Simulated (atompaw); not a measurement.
**Pseudopotential generation, with input and output: Rb**

- system: rubidium (Rb, Z = 37), core [Kr], reference valence 5s0.75 5p0.25, valence charge 1.
- method: PAW (atompaw) potential, PBE, non-relativistic, made with atompaw 4.2.0.5

Input:
```
Rb 37
GGA-PBE loggrid 1500 logderivrange -2 5 176
5 5 3 0 0 0
5 0 0.75
5 1 0.25
0 0 0
c
c
c
c
v
c
c
c
v
c
2
3.00 2.80 2.75 1.65
y
2.55
n
y
1.7
n
y
0.25
y
1.8
n
custom rrkj gramschmidtortho sinc
3 0 troulliermartins
3.00
3.00
3.00
3.00
3.00
3.00
```

The lines that ask for output files, and the closing END, are left off the end of the input.

Hardware: 1 CPU thread, shared host.

Launched with:
```bash
atompaw < Rb.input > Rb.log
```

Log:
```
 Completed calculations for Rb (AE)

 Exchange-correlation type: GGA, Perdew-Burke-Ernzerhof

 Radial integration grid is logarithmic
 r0 =   2.3004967E-04 h =   8.5118378E-03   n =      1500 rmax =   8.0000000E+01

 Non-relativistic calculation

 AEatom converged in  36 iterations
   nz     =  37.00
   delta  =       1.789833904919E-17

 All Electron Orbital energies:
  n  l      occupancy      energy
  1  0      2.0000000E+00 -1.0836129E+03
  2  0      2.0000000E+00 -1.4279465E+02
  3  0      2.0000000E+00 -2.1123685E+01
  4  0      2.0000000E+00 -2.2913819E+00
  5  0      7.5000000E-01 -1.7448597E-01
  2  1      6.0000000E+00 -1.2965305E+02
  3  1      6.0000000E+00 -1.6381965E+01
  4  1      6.0000000E+00 -1.2046705E+00
  5  1      2.5000000E-01 -6.8957734E-02
  3  2      1.0000000E+01 -7.8389127E+00

 Total energy
   Total                    :    -5879.41439380156135

 ---
 Completed calculations for Rb (SC)

 Exchange-correlation type: GGA, Perdew-Burke-Ernzerhof

 Radial integration grid is logarithmic
 r0 =   2.3004967E-04 h =   8.5118378E-03   n =      1500 rmax =   8.0000000E+01

 Non-relativistic calculation

 SCatom converged in   1 iterations
   nz     =  37.00
   delta  =       8.310984057254E-19

 Valence Electron Orbital energies:
  n  l      occupancy      energy
   5  0      7.5000000E-01 -1.7448597E-01
   5  1      2.5000000E-01 -6.8957734E-02

 Total energy
   Total                    :    -5879.41439380155043
   Valence                  :     -198.40961477887927

 PAW parameters:
       lmax =            2
         rc =    3.0189097798749014
        irc =         1115
   rc_shape =    2.8201658468882842
    rc_vloc =    2.7725587161144585
    rc_core =    1.6636351374741438
   Vloc: Norm-conserving Troullier-Martins with l= 3;e=   0.0000E+00
   Projector type: RRKJ pseudization + Gram-Schmidt ortho.
   Sinc^2 compensation charge shape zeroed at   2.8202E+00

 Number of basis functions     6
 No.   n  nodes  l      Energy         Cp coeff         Occ
  1    5    4    0   -0.1744860E+00  0.1000000E+01  0.7500000E+00
  2  999    5    0    0.2550000E+01  0.9898579E+00  0.0000000E+00
  3    5    3    1   -0.6895773E-01  0.1000000E+01  0.2500000E+00
  4  999    4    1    0.1700000E+01  0.1712495E+00  0.0000000E+00
  5  999    1    2    0.2500000E+00  0.1000000E+01  0.0000000E+00
  6  999    2    2    0.1800000E+01 -0.1686099E+02  0.0000000E+00

 Eigenvalues of overlap operator (in the basis of projectors):
    1       -1.21345227E+01
    2       -6.43068113E-01
    3       -5.41714903E-02
    4        5.35843888E-02
    5        2.12895678E+00
    6        2.71231520E+02

The overlap operator has at least one negative eigenvalue!
It might be not positive definite...
Program is stopping.
This probably means that your projectors are too similar
or that your PAW basis is incomplete.
Advice: try to change your input parameters (f.i. : reference energies).
```

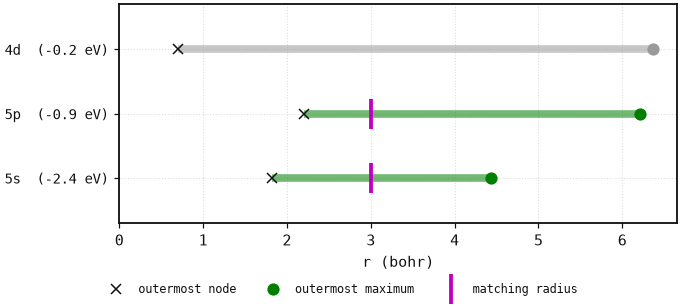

Figure 1. Outer shells of the all-electron reference atom: each bar runs from the outermost node (or the nucleus) to the outermost maximum of u(r); the tick is the radius chosen for the pseudo-wave. Shells without a tick have no pseudo-wave of their own. Levels, nodes and maxima are from ld1.x, non-relativistic.

- Radii against the shells: 5s: 3.00 bohr, between node and maximum; 5p: 3.00 bohr, between node and maximum.

What the run reported:

```tsv
quantity	value
outcome	ended with an error
```

Diagnosis:

The generator stopped with the message “atompaw: The overlap operator has at least one negative eigenvalue!”. In words: the overlap operator built from these waves and projectors is not positive definite.

The atompaw run behind this lasted 0.35 s of wall time on one thread (processor not recorded).
